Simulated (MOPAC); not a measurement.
Frequency calculation of NBrO

NBrO (nitrosyl bromide), computed with MNDO, closed shell (MOPAC 23.2.5).

The geometry was optimised with MNDO.

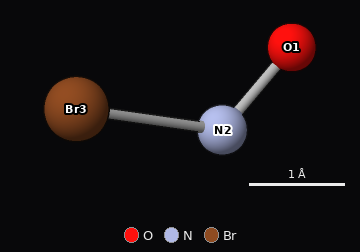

**Figure 1.** The structure (ball-and-stick view, seen at a tilt; atoms are numbered from 1 in the order of the input).

## Input (input.mop)
```
MNDO FORCE THERMO(298,398,100) THREADS=1 AUX(PRECISION=6)
BrNO frequencies

O      0.889350 1    -0.589118 1     0.420880 1
N     -0.120310 1    -0.497531 1    -0.097702 1
Br    -0.857971 1     1.202380 1    -0.341746 1
```

Machine: 1 thread of Arm Neoverse N1, 98 GiB of memory available, shared host.

Run as:
```bash
mopac input.mop
```

## What the program printed
```
MOPAC v23.2.5
MNDO CALCULATION RESULTS

 *  MNDO       - The MNDO Hamiltonian to be used
 *  FORCE      - FORCE CALCULATION SPECIFIED
 *  THREADS=1  - MULTI-THREADING NOT USED
 *  AUX        - OUTPUT AUXILIARY INFORMATION
 *  THERMO     - THERMODYNAMIC QUANTITIES TO BE CALCULATED
MNDO FORCE THERMO(298,398,100) THREADS=1 AUX(PRECISION=6)
 BrNO frequencies

   ATOM   CHEMICAL          X               Y               Z
  NUMBER   SYMBOL      (ANGSTROMS)     (ANGSTROMS)     (ANGSTROMS)

     1       O          0.88935000  *  -0.58911800  *   0.42088000  *
     2       N         -0.12031000  *  -0.49753100  *  -0.09770200  *
     3      Br         -0.85797100  *   1.20238000  *  -0.34174600  *

          CARTESIAN COORDINATES

    NO.       ATOM           X           Y           Z

     1         O          0.8893     -0.5891      0.4209
     2         N         -0.1203     -0.4975     -0.0977
     3        Br         -0.8580      1.2024     -0.3417

           Empirical Formula: N O Br  =     3 atoms

      MOLECULAR POINT GROUP   :   Cs

      RHF CALCULATION, NO. OF DOUBLY OCCUPIED LEVELS = 9

          HEAT OF FORMATION =       1.838798 KCALS/MOLE

          CARTESIAN COORDINATE DERIVATIVES

   NUMBER  ATOM         X            Y            Z

     1       O     -0.000728    -0.000090     0.000000
     2       N      0.000091     0.001561     0.000000
     3      Br      0.000637    -0.001470     0.000000

 DIPOLE           X         Y         Z       TOTAL
 POINT-CHG.    -0.482    -1.459     0.000     1.537
 HYBRID        -0.301     0.564    -0.000     0.639
 SUM           -0.783    -0.895    -0.000     1.189

          GRADIENT NORM =   0.00236

          MOLECULAR WEIGHT =  109.91

          ROTATIONAL CONSTANTS IN CM(-1)

          A =    3.35874775   B =    0.14943978   C =    0.14307403

           PRINCIPAL MOMENTS OF INERTIA IN UNITS OF 10**(-40)*GRAM-CM**2

          A =        8.3343   B =      187.3179   C =      195.6522

          ORIENTATION OF MOLECULE IN FORCE CALCULATION

    NO.       ATOM         X         Y         Z

     1          O      -1.6287   -1.1901    0.0000
     2          N      -0.4899   -1.1901    0.0000
     3         Br       0.4120    0.4469    0.0000

    FIRST DERIVATIVES WILL BE USED IN THE CALCULATION OF SECOND DERIVATIVES

          ESTIMATED TIME TO COMPLETE CALCULATION =        0.00 SECONDS

    FOR POINT-GROUP Cs   THERE ARE   2 UNIQUE SYMMETRY FUNCTIONS.

 STEP:   1 TIME =     0.00 SECS, INTEGRAL =      0.00 TIME LEFT: 172800.00
 STEP:   2 TIME =     0.01 SECS, INTEGRAL =      0.01 TIME LEFT: 172799.99
 STEP:   3 TIME =     0.00 SECS, INTEGRAL =      0.01 TIME LEFT: 172799.99
 STEP:   4 TIME =     0.01 SECS, INTEGRAL =      0.02 TIME LEFT: 172799.98
 STEP:   5 TIME =     0.00 SECS, INTEGRAL =      0.02 TIME LEFT: 172799.98
 STEP:   6 TIME =     0.00 SECS, INTEGRAL =      0.02 TIME LEFT: 172799.98
 STEP:   7 TIME =     0.01 SECS, INTEGRAL =      0.02 TIME LEFT: 172799.98
 STEP:   8 TIME =     0.00 SECS, INTEGRAL =      0.02 TIME LEFT: 172799.98
 STEP:   9 TIME =     0.00 SECS, INTEGRAL =      0.02 TIME LEFT: 172799.98

(To convert to Hartree/Bohr^2, multiply by (10^(-21) x N x a0^2)/(4.184 x 627.51) =  0.0642)

           FORCE MATRIX IN MILLIDYNES/ANGSTROM

                  O  1       N  2      Br  3
 ------------------------------------------
     O    1  25.535667
     N    2  24.399318  24.987270
    Br    3   1.979863   3.084887   4.108233

          HEAT OF FORMATION =       1.838798 KCALS/MOLE

          ZERO POINT ENERGY       5.087 KCAL/MOL

           NORMAL COORDINATE ANALYSIS (Total motion = 1 Angstrom)

   Root No.       1         2         3

                 1 A'      2 A'      3 A'

                 442.4     746.1    2369.8

           1    0.2905    0.0866   -0.4694
           2    0.4720   -0.1380   -0.0020
           3    0.0000    0.0000   -0.0000
           4    0.2992    0.1037    0.5280
           5   -0.0745    0.7242   -0.0098
           6   -0.0000   -0.0000    0.0000
           7   -0.1106   -0.0355    0.0014
           8   -0.0815   -0.0993    0.0021
           9    0.0000    0.0000   -0.0000

           MASS-WEIGHTED COORDINATE ANALYSIS (NORMAL COORDINATES)

   Root No.       1         2         3

                 1 A'      2 A'      3 A'

                 442.4     746.1    2369.8

           1    0.4173    0.1167   -0.6887
           2    0.6780   -0.1859   -0.0029
           3    0.0000    0.0000   -0.0000
           4    0.4022    0.1307    0.7248
           5   -0.1001    0.9131   -0.0135
           6   -0.0000   -0.0000    0.0000
           7   -0.3551   -0.1069    0.0047
           8   -0.2615   -0.2991    0.0069
           9    0.0000    0.0000   -0.0000

          DESCRIPTION OF VIBRATIONS

 VIBRATION          1    1A'         ATOM PAIR     ENERGY CONTRIBUTION    RADIAL
 FREQUENCY           442.42         O 1 -- Br3         +49.3% (177.5%)     95.8%
 TRANSITION DIPOLE   1.1457         N 2 -- Br3         +39.9% (159.8%)     42.8%
 TRAVEL (Ang.)       0.1243         O 1 -- N 2         +10.8% ( 82.9%)      0.0%
 REDUCED MASS        9.8615
 EFFECTIVE MASS     25.3839
 FORCE CONSTANT      1.1373

 VIBRATION          2    2A'         ATOM PAIR     ENERGY CONTRIBUTION    RADIAL
 FREQUENCY           746.09         N 2 -- Br3         +51.8% ( 98.6%)     90.7%
 TRANSITION DIPOLE   3.5013         O 1 -- N 2         +43.3% ( 90.2%)      0.0%
 TRAVEL (Ang.)       0.0907         O 1 -- Br3          +4.9% ( 30.2%)     95.8%
 REDUCED MASS       10.9924
 EFFECTIVE MASS     18.4444
 FORCE CONSTANT      3.6052

 VIBRATION          3    3A'         ATOM PAIR     ENERGY CONTRIBUTION    RADIAL
 FREQUENCY          2369.78         O 1 -- N 2         +66.3% (100.0%)    100.0%
 TRANSITION DIPOLE   8.5764         N 2 -- Br3         +18.6% ( 52.9%)     20.9%
 TRAVEL (Ang.)       0.0617         O 1 -- Br3         +15.2% ( 47.8%)     62.2%
 REDUCED MASS        7.4691
 EFFECTIVE MASS     14.9387
 FORCE CONSTANT     24.7135

      SYMMETRY NUMBER FOR POINT-GROUP Cs  =  1

          SYSTEM IS A GROUND STATE

 BrNO frequencies

          MOLECULE IS NOT LINEAR

          THERE ARE  3 GENUINE VIBRATIONS IN THIS SYSTEM
          THIS THERMODYNAMICS CALCULATION IS LIMITED TO
          MOLECULES WHICH HAVE NO INTERNAL ROTATIONS

                    CALCULATED THERMODYNAMIC PROPERTIES
                                          *
   TEMP. (K)   PARTITION FUNCTION   H.O.F.    ENTHALPY  HEAT CAPACITY ENTROPY
                                   KCAL/MOL   CAL/MOLE    CAL/K/MOL  CAL/K/MOL

 298.00  VIB.     0.1166D+01                   229.2900     2.1229     1.0742
         ROT.     0.1972D+05                   888.2803     2.9808    22.6326
         INT.     0.2298D+05                  1117.5703     5.1037    23.7068
         TRA.     0.1114D+28                  1480.4672     4.9680    39.9974
         TOT.                        1.839    2598.0375    10.0717    63.7042

 298.00  VIB.     0.1166D+01                   229.2900     2.1229     1.0742
         ROT.     0.1972D+05                   888.2803     2.9808    22.6326
         INT.     0.2298D+05                  1117.5703     5.1037    23.7068
         TRA.     0.1114D+28                  1480.4672     4.9680    39.9974
         TOT.                        1.839    2598.0375    10.0717    63.7042

 398.00  VIB.     0.1344D+01                   475.7062     2.7607     1.7828
         ROT.     0.3043D+05                  1186.3609     2.9808    23.4951
         INT.     0.4090D+05                  1662.0671     5.7415    25.2779
         TRA.     0.1719D+28                  1977.2682     4.9680    41.4350
         TOT.                        2.880    3639.3353    10.7096    66.7128

   *: NOTE: HEATS OF FORMATION ARE RELATIVE TO THE
            ELEMENTS IN THEIR STANDARD STATE AT 298K
              (=  Standard Enthalpy of Formation).

            Hvib:  Zero-point energy is not included.
                   frequencies of less than zero cm-1 are not included.
            Hrot = (3/2)RT
            Htra = (3/2)RT + pV = (5/2)RT

            Heat capacity is Cp, not Cv

           FORCE CONSTANT IN CARTESIAN COORDINATES (Millidynes/A)

    ATOM   CHEMICAL       X               Y               Z
   NUMBER   SYMBOL  FORCE CONSTANT  FORCE CONSTANT  FORCE CONSTANT

      1       O       25.504518        1.030209        0.003250
      2       N       24.688391        3.854943        0.015509
      3      Br        1.467164        2.987861        0.002309

 *                    *
 * JOB ENDED NORMALLY *
 *                    *

 TOTAL JOB TIME:             0.04 SECONDS

 == MOPAC DONE ==
```

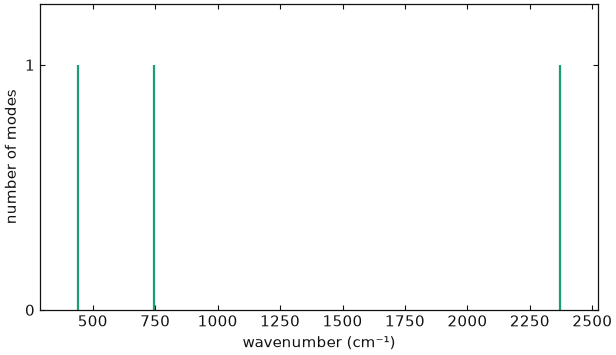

**Figure 2.** Harmonic vibrational wavenumbers from the force constants; neighbouring modes closer than 9 cm⁻¹ are counted in one stick. 3 modes from 442 to 2370 cm⁻¹, none imaginary.

## Summary

```tsv
quantity	value
outcome	converged
heat of formation	1.84 kcal/mol
basis functions	12
zero-point energy	0.008106 hartree
wavenumbers, lowest and highest	442 and 2370 cm⁻¹
peak memory	0.08 GiB
```

## Notes

MOPAC's energies along a path are heats of formation.
